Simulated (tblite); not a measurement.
**Run report: B₃SiN₃H₈O, geometry relaxation (part 1 of 2)**

System: B₃SiN₃H₈O.
Method: GFN2-xTB geometry optimisation, gas phase (tblite 0.8.0).

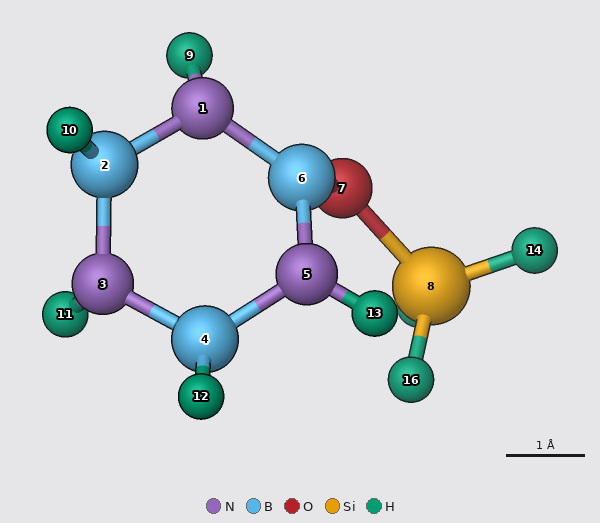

Fig. 1: The structure as given in the input (ball-and-stick view, seen at a tilt; atoms are numbered from 1 in the order of the input). Bond lengths as drawn: B–H 1.16 to 1.17 Å, B–N 1.54 to 1.57 Å, B–O 1.47 Å, H–N 1.01 to 1.03 Å, H–Si 1.43 Å and O–Si 1.78 Å.

### Summary

```tsv
quantity	value
outcome	converged
total energy	−616.3404 eV
hardware	1 CPU thread, shared host
```

### Input
```
{"job": {"kind": "relax", "xc": "GFN2-xTB", "basis": "xTB"}, "charge": 0, "multiplicity": 1}
N     -1.210817     0.143278    -0.806940
B     -1.327255    -0.069721    -2.343731
N     -0.013979    -0.112028    -3.143943
B      1.127729    -0.951561    -2.511453
N      1.063428    -1.181837    -0.970790
B      0.194906    -0.164106    -0.184361
O      0.875995     0.964404     0.455775
Si     2.609555     0.984022     0.846890
H     -1.693507     0.973745    -0.436601
H     -2.148183    -0.830444    -2.682422
H      0.275574     0.755927    -3.586724
H      1.521957    -1.852334    -3.120157
H      1.919258    -1.458984    -0.504695
H      2.803130     0.407709     2.139865
H      3.066600     2.343313     0.880047
H      3.338914     0.263158    -0.147927
```

The first line tells a small driver script what to run in tblite; the rest is the geometry in Å.

Run as:
```bash
OMP_NUM_THREADS=1 python <driver script> task.json out
```

### What the program printed
```
step      E/eV     max force
  0    -611.66889    4.045
  1    -612.65154    2.737
  2    -613.68183    3.411
  3    -613.95386    1.021
  4    -614.10893    1.266
  5    -614.24286    0.952
  6    -614.33679    0.907
  7    -614.49844    0.916
  8    -614.65683    1.749
  9    -614.85258    1.901
 10    -615.01323    1.141
 11    -615.13534    1.017
 12    -615.26270    1.056
 13    -615.37987    1.299
 14    -615.48406    0.776
 15    -615.56775    0.684
 16    -615.64597    0.631
 17    -615.68348    0.763
 18    -615.72973    0.643
 19    -615.76252    0.680
 20    -615.81621    0.538
 21    -615.85088    0.408
 22    -615.88826    0.520
 23    -615.91932    0.654
 24    -615.95381    0.547
 25    -615.98385    0.391
 26    -616.00596    0.324
 27    -616.02289    0.287
 28    -616.03860    0.281
 29    -616.05365    0.368
 30    -616.06776    0.326
 31    -616.08154    0.432
 32    -616.09564    0.450
 33    -616.11219    0.361
 34    -616.13207    0.293
 35    -616.14944    0.327
 36    -616.16196    0.241
 37    -616.17435    0.293
 38    -616.18851    0.283
 39    -616.20167    0.268
 40    -616.21114    0.235
 41    -616.21776    0.210
 42    -616.22271    0.206
 43    -616.22728    0.188
 44    -616.23265    0.178
 45    -616.23919    0.196
 46    -616.24671    0.247
 47    -616.25355    0.237
 48    -616.26007    0.263
 49    -616.26664    0.247
 50    -616.27490    0.280
 51    -616.27888    0.235
 52    -616.28510    0.170
 53    -616.29133    0.194
 54    -616.29937    0.197
 55    -616.30542    0.161
 56    -616.30767    0.154
 57    -616.30914    0.150
 58    -616.31050    0.117
 59    -616.31388    0.093
 60    -616.31530    0.094
 61    -616.31687    0.078
 62    -616.31750    0.051
 63    -616.31787    0.044
 64    -616.31818    0.046
 65    -616.31868    0.065
 66    -616.31930    0.073
 67    -616.31991    0.067
 68    -616.32036    0.060
 69    -616.32066    0.046
 70    -616.32091    0.041
 71    -616.32118    0.036
 72    -616.32141    0.051
 73    -616.32158    0.033
 74    -616.32175    0.036
 75    -616.32191    0.027
 76    -616.32203    0.023
 77    -616.32212    0.019
 78    -616.32220    0.020
 79    -616.32229    0.023
 80    -616.32238    0.021
 81    -616.32248    0.025
 82    -616.32257    0.023
 83    -616.32266    0.028
 84    -616.32276    0.030
 85    -616.32286    0.032
 86    -616.32298    0.026
 87    -616.32312    0.032
 88    -616.32328    0.039
 89    -616.32349    0.036
 90    -616.32375    0.037
 91    -616.32401    0.045
 92    -616.32427    0.054
 93    -616.32465    0.063
 94    -616.32528    0.102
 95    -616.32623    0.140
 96    -616.32754    0.125
 97    -616.32921    0.099
 98    -616.33032    0.126
 99    -616.33016    0.242
100    -616.33199    0.086
101    -616.33272    0.060
102    -616.33464    0.106
103    -616.33524    0.091
104    -616.33616    0.065
105    -616.33758    0.087
106    -616.33800    0.079
107    -616.33839    0.050
108    -616.33870    0.032
109    -616.33884    0.029
110    -616.33904    0.024
111    -616.33917    0.024
112    -616.33933    0.034
113    -616.33951    0.043
114    -616.33976    0.043
115    -616.33999    0.038
116    -616.34013    0.026
117    -616.34021    0.024
118    -616.34027    0.020
119    -616.34033    0.018
120    -616.34038    0.014
121    -616.34041    0.010
122    -616.34042    0.014
123    -616.34043    0.011
124    -616.34044    0.006
```

### Trajectory as extended XYZ (Å, eV, eV/Å), 26 frames, from step=0 to step=124
```
16
Properties=species:S:1:pos:R:3:forces:R:3 step=0 energy=-611.66889
N    -1.2108    0.1433   -0.8069    2.3690  -0.1460  -0.7750
B    -1.3273   -0.0697   -2.3437    2.6500  -1.0620   1.8620
N    -0.0140   -0.1120   -3.1439    0.2180  -0.6330   1.9430
B     1.1277   -0.9516   -2.5115   -3.1870   0.1520   2.4870
N     1.0634   -1.1818   -0.9708   -1.2930   2.3130  -1.4340
B     0.1949   -0.1641   -0.1844    0.3640   2.2720  -2.6530
O     0.8760    0.9644    0.4558    1.5310  -2.3760   0.1300
Si    2.6096    0.9840    0.8469   -2.9740   0.1830  -0.5660
H    -1.6935    0.9737   -0.4366    0.3180  -0.9230  -0.1120
H    -2.1482   -0.8304   -2.6824   -0.4830   0.8200  -0.3120
H     0.2756    0.7559   -3.5867   -0.1600  -0.6060  -0.0780
H     1.5220   -1.8523   -3.1202    0.8290   0.3740  -0.2430
H     1.9193   -1.4590   -0.5047   -0.3510  -0.2260  -0.2640
H     2.8031    0.4077    2.1399   -0.0580  -0.4020   0.6480
H     3.0666    2.3433    0.8800   -0.1790   0.5940  -0.1140
H     3.3389    0.2632   -0.1479    0.4070  -0.3350  -0.5180
16
Properties=species:S:1:pos:R:3:forces:R:3 step=5 energy=-614.24286
N    -1.0294    0.1910   -0.8588    0.1770   0.1110  -0.0410
B    -1.2087   -0.1940   -2.2298    0.2520   0.5380   0.0720
N    -0.0008   -0.1329   -3.0096   -0.0640  -0.4460  -0.2830
B     0.9570   -1.0284   -2.4360   -0.1360   0.5010   0.3060
N     1.0150   -1.0407   -1.0220   -0.0940  -0.1880  -0.5080
B     0.2950    0.0096   -0.3716   -0.0120   0.1970   0.3000
O     0.9387    0.8153    0.5045    0.7180   0.3230   0.5350
Si    2.5364    0.9749    0.8402   -0.3810  -0.0590  -0.0280
H    -1.6666    0.8442   -0.4442   -0.2660  -0.2100   0.3280
H    -2.1608   -0.6782   -2.6790   -0.5940   0.3910  -0.0540
H     0.2457    0.6280   -3.6126   -0.2110  -0.5420  -0.5350
H     1.5812   -1.7365   -3.0838    0.7070  -0.2080  -0.3650
H     1.7968   -1.4581   -0.5673    0.2400  -0.3670   0.2390
H     2.7683    0.3894    2.1496   -0.0920  -0.1420   0.2180
H     2.9933    2.3627    0.8566   -0.3770   0.1220  -0.1060
H     3.3422    0.2685   -0.1533    0.1330  -0.0200  -0.0770
16
Properties=species:S:1:pos:R:3:forces:R:3 step=10 energy=-615.01323
N    -0.9253    0.3335   -0.8734   -0.0680  -0.3390  -0.3110
B    -1.2084   -0.0687   -2.2153    0.0490   0.2130  -0.2450
N    -0.0537   -0.2916   -3.0775    0.1620   0.1110   0.5810
B     1.0060   -1.0304   -2.4703    0.1500   0.1070  -0.0190
N     1.0377   -1.0118   -1.0405    0.4770   0.3080   0.1830
B     0.4033    0.0986   -0.3302   -0.5280  -0.6800  -0.4470
O     1.0217    0.8139    0.6492   -0.5710  -0.6480  -0.7460
Si    2.6125    0.9595    0.9024   -0.0880   0.0230   0.0800
H    -1.7108    0.6341   -0.3147    0.2840   0.1300   0.1380
H    -2.3167   -0.3072   -2.6271    0.5420   0.5540   0.2860
H     0.1110    0.2592   -3.9098   -0.4330  -0.7450  -0.1250
H     1.8378   -1.6240   -3.1115   -0.4590   0.3820   0.3760
H     1.7325   -1.5745   -0.5585   -0.0890   0.3200  -0.1550
H     2.7066    0.3297    2.2254    0.3140   0.1120  -0.0560
H     2.7606    2.4092    0.7946    0.1960   0.0290   0.1450
H     3.3885    0.2848   -0.1600    0.0620   0.1230   0.3130
16
Properties=species:S:1:pos:R:3:forces:R:3 step=15 energy=-615.56775
N    -0.9252    0.3244   -0.8993    0.1860  -0.3390   0.4920
B    -1.1825    0.0484   -2.2559   -0.0940  -0.0300   0.1490
N    -0.0508   -0.3067   -3.0503   -0.2810   0.1400  -0.5960
B     1.0510   -0.9842   -2.4746   -0.1700   0.1420  -0.3120
N     1.1302   -0.9708   -1.0834   -0.2840  -0.2760   0.3780
B     0.3675    0.0082   -0.3832    0.2930   0.2370   0.3990
O     0.9878    0.6879    0.6150   -0.1920  -0.0480   0.2460
Si    2.5517    0.9556    0.9277   -0.0300   0.1760   0.0400
H    -1.6489    0.5627   -0.2362    0.0600   0.2720  -0.2680
H    -2.3025    0.0378   -2.5757   -0.0880   0.2230  -0.5300
H    -0.0812   -0.1670   -4.0599   -0.1260  -0.3290   0.4360
H     1.8885   -1.5004   -3.0702    0.2820  -0.2990  -0.5460
H     1.7411   -1.5692   -0.5587    0.3980   0.1720  -0.0810
H     2.7565    0.3358    2.2494    0.0330   0.1760  -0.1290
H     2.6868    2.4241    0.8108   -0.0130  -0.2830   0.1680
H     3.4334    0.3279   -0.0727    0.0260   0.0650   0.1530
16
Properties=species:S:1:pos:R:3:forces:R:3 step=20 energy=-615.81621
N    -0.9277    0.2198   -0.8631   -0.1180   0.2810   0.0940
B    -1.1864    0.0863   -2.2457    0.0740  -0.2360  -0.1750
N    -0.0887   -0.3147   -3.0610    0.0860  -0.4600   0.2640
B     1.0586   -0.9584   -2.4995   -0.1090  -0.3580  -0.0900
N     1.1296   -1.0084   -1.0867    0.2370   0.0180  -0.4020
B     0.3647   -0.0621   -0.3475   -0.0010   0.0910   0.1110
O     0.9386    0.6322    0.6720    0.3700  -0.0580   0.1800
Si    2.5054    0.9636    0.9505   -0.0180  -0.0750   0.0120
H    -1.6104    0.6495   -0.2606   -0.0240   0.0990  -0.0250
H    -2.2626    0.2362   -2.6800   -0.0070   0.1850  -0.0660
H    -0.2183   -0.4040   -4.0549   -0.0370   0.1440  -0.0790
H     1.8869   -1.4918   -3.1613   -0.2690   0.1610   0.0930
H     1.8708   -1.4933   -0.6082    0.1860   0.1170  -0.1510
H     2.8048    0.3867    2.2535   -0.0690  -0.0090   0.1950
H     2.6738    2.4111    0.8724   -0.1640   0.0530   0.0300
H     3.4643    0.3620    0.0028   -0.1350   0.0470   0.0060
16
Properties=species:S:1:pos:R:3:forces:R:3 step=25 energy=-615.98385
N    -0.9035    0.2482   -0.8550    0.0930  -0.0260  -0.1930
B    -1.1937    0.0589   -2.2439   -0.0220   0.2940   0.1140
N    -0.1749   -0.5053   -3.0523   -0.2800  -0.0400  -0.0600
B     1.0136   -1.0661   -2.5275   -0.0750   0.2400  -0.0460
N     1.1883   -0.9682   -1.1330   -0.0510  -0.0060   0.0190
B     0.3922   -0.0778   -0.3326    0.0570  -0.1070  -0.2600
O     0.9802    0.5184    0.7502   -0.1010  -0.0520  -0.1280
Si    2.5130    0.9656    1.0180   -0.0830  -0.1010   0.1220
H    -1.5877    0.7264   -0.2829    0.2470   0.0070  -0.0470
H    -2.1901    0.4599   -2.7512    0.1760  -0.1590   0.3120
H    -0.3260   -0.5403   -4.0499    0.0040  -0.0180   0.0590
H     1.8518   -1.4540   -3.2362    0.1120  -0.3320  -0.0680
H     2.0092   -1.3873   -0.7235    0.0160   0.1970   0.0430
H     2.8025    0.4141    2.3432   -0.0130   0.0730   0.0080
H     2.5734    2.4261    0.9207   -0.0770  -0.0410   0.0470
H     3.4551    0.3957    0.0388   -0.0010   0.0720   0.0770
16
Properties=species:S:1:pos:R:3:forces:R:3 step=30 energy=-616.06776
N    -0.8539    0.2566   -0.8765    0.0890   0.1120   0.0550
B    -1.1796    0.1067   -2.2444    0.0450  -0.1870  -0.1940
N    -0.2733   -0.6306   -3.0494    0.2140   0.2250  -0.1010
B     0.9849   -1.0880   -2.5813    0.0670  -0.2430  -0.0400
N     1.2331   -0.9531   -1.2001    0.0610   0.1350  -0.0020
B     0.4242   -0.1201   -0.3773    0.0750   0.0720   0.1680
O     0.9738    0.4062    0.7657   -0.0120   0.0080  -0.0400
Si    2.4619    0.9434    1.0845    0.0720   0.1830   0.0040
H    -1.4789    0.7943   -0.2995    0.0660   0.0950   0.1290
H    -2.1153    0.6276   -2.7175   -0.1480  -0.0820   0.0610
H    -0.4444   -0.7021   -4.0399   -0.1180   0.0040  -0.0120
H     1.8214   -1.5111   -3.2921   -0.1680  -0.1120  -0.0320
H     2.1164   -1.2377   -0.8035   -0.0220  -0.0340  -0.1510
H     2.8058    0.4587    2.4165   -0.1210  -0.0460   0.0480
H     2.4730    2.4125    0.9837   -0.1270  -0.1310   0.0460
H     3.4541    0.4514    0.1139    0.0250   0.0010   0.0600
16
Properties=species:S:1:pos:R:3:forces:R:3 step=35 energy=-616.14944
N    -0.7807    0.3179   -0.8969   -0.1260   0.0080   0.0880
B    -1.1542    0.1021   -2.2470   -0.0690   0.1520   0.1000
N    -0.2635   -0.6221   -3.0838   -0.1210   0.0460   0.1120
B     0.9712   -1.1559   -2.6226   -0.0780   0.2300  -0.0170
N     1.2713   -0.9072   -1.2611    0.2670  -0.0880  -0.1210
B     0.4761   -0.1010   -0.4002    0.1360   0.0580  -0.1720
O     0.9872    0.3766    0.7708    0.1110  -0.0670   0.0530
Si    2.4484    0.9479    1.1384   -0.0110  -0.1570   0.0080
H    -1.3585    0.8734   -0.2814   -0.0170  -0.0390  -0.1580
H    -2.1473    0.5915   -2.6346   -0.0330  -0.1250  -0.1470
H    -0.5210   -0.7155   -4.0550    0.0740  -0.0930   0.0290
H     1.7416   -1.6788   -3.3447   -0.1490  -0.0410   0.1140
H     2.1787   -1.1566   -0.8974   -0.0170  -0.1660  -0.0800
H     2.7353    0.4656    2.4828   -0.0460  -0.0580   0.0510
H     2.3564    2.3905    1.0382   -0.0010   0.3240   0.0380
H     3.4625    0.4859    0.1773    0.0800   0.0150   0.1030
16
Properties=species:S:1:pos:R:3:forces:R:3 step=40 energy=-616.21114
N    -0.7251    0.3559   -0.9050    0.0900   0.0430  -0.2130
B    -1.1585    0.1321   -2.2354    0.0140  -0.0500  -0.0880
N    -0.2918   -0.6039   -3.0860   -0.0340  -0.1120  -0.0190
B     0.9447   -1.1556   -2.6613    0.0060   0.0450   0.0320
N     1.3492   -0.8584   -1.3410   -0.1230   0.0920   0.0430
B     0.5559   -0.0695   -0.4586   -0.1080  -0.0290   0.0670
O     1.0291    0.3057    0.7656    0.1440   0.0750  -0.0700
Si    2.4353    0.9611    1.1950    0.0040   0.1060   0.0740
H    -1.2781    0.9369   -0.2952   -0.0190  -0.0750   0.0610
H    -2.1861    0.5466   -2.6224    0.0070   0.0030   0.0170
H    -0.5737   -0.7733   -4.0410   -0.0530   0.0230   0.0860
H     1.6191   -1.8140   -3.3563   -0.0100   0.0040  -0.1000
H     2.2507   -1.1549   -1.0022   -0.0190  -0.0930  -0.0330
H     2.6641    0.4556    2.5490   -0.0400   0.0430  -0.0550
H     2.2687    2.4258    1.1044    0.0860  -0.1840   0.0610
H     3.4998    0.5243    0.2729    0.0520   0.1080   0.1360
16
Properties=species:S:1:pos:R:3:forces:R:3 step=45 energy=-616.23919
N    -0.6671    0.4038   -0.9472   -0.0220  -0.0510   0.1240
B    -1.1565    0.1443   -2.2499   -0.0030   0.0210   0.0280
N    -0.3357   -0.6495   -3.0884   -0.0070   0.0180  -0.0570
B     0.9247   -1.1622   -2.6909    0.0080  -0.1720  -0.0940
N     1.3837   -0.8202   -1.3991   -0.0360  -0.1500  -0.0630
B     0.5959   -0.0593   -0.4905    0.1240   0.0480  -0.0620
O     1.0807    0.2626    0.7439   -0.1340   0.0450  -0.0870
Si    2.4265    0.9712    1.2520    0.0290   0.0460  -0.0200
H    -1.2169    0.9460   -0.3002   -0.0570   0.0440  -0.0140
H    -2.1872    0.5786   -2.6074    0.0220  -0.0430  -0.0060
H    -0.6561   -0.8608   -4.0212   -0.0360   0.0040   0.0250
H     1.5460   -1.8717   -3.3944    0.0140   0.1080   0.0080
H     2.2857   -1.1511   -1.0888   -0.0790   0.0240   0.0110
H     2.6120    0.4678    2.6001   -0.0350  -0.0590   0.1660
H     2.2185    2.4164    1.1742    0.0330   0.0910   0.0490
H     3.5491    0.5988    0.3907    0.1820   0.0260  -0.0080
16
Properties=species:S:1:pos:R:3:forces:R:3 step=50 energy=-616.27490
N    -0.6403    0.4255   -0.9627   -0.0680  -0.0660  -0.0180
B    -1.1549    0.1462   -2.2525   -0.0050  -0.0820   0.0190
N    -0.3609   -0.6604   -3.1067   -0.0280  -0.0220   0.1290
B     0.8948   -1.1981   -2.7327   -0.0350   0.0880   0.0740
N     1.3746   -0.8488   -1.4473    0.0130   0.0050   0.0230
B     0.6395   -0.0325   -0.5369   -0.0860  -0.0440  -0.0240
O     1.1276    0.3071    0.6885    0.2580   0.0550  -0.0940
Si    2.4506    0.9902    1.3011   -0.0480  -0.0760   0.0380
H    -1.2014    0.9491   -0.3072    0.0840   0.0480  -0.0500
H    -2.1995    0.5436   -2.6050   -0.0380   0.0440   0.0480
H    -0.7366   -0.9059   -4.0060   -0.0160   0.0150  -0.1530
H     1.5053   -1.8905   -3.4516    0.0580  -0.0390  -0.0260
H     2.2723   -1.1953   -1.1472    0.0170   0.0100   0.0240
H     2.5355    0.4595    2.6648   -0.0400  -0.0020  -0.1170
H     2.2280    2.4349    1.2602    0.0240   0.0940   0.0460
H     3.6687    0.6901    0.5241   -0.0910  -0.0280   0.0810
```

Hardware used: one thread of AMD EPYC 7R13. The machine was shared with other jobs.
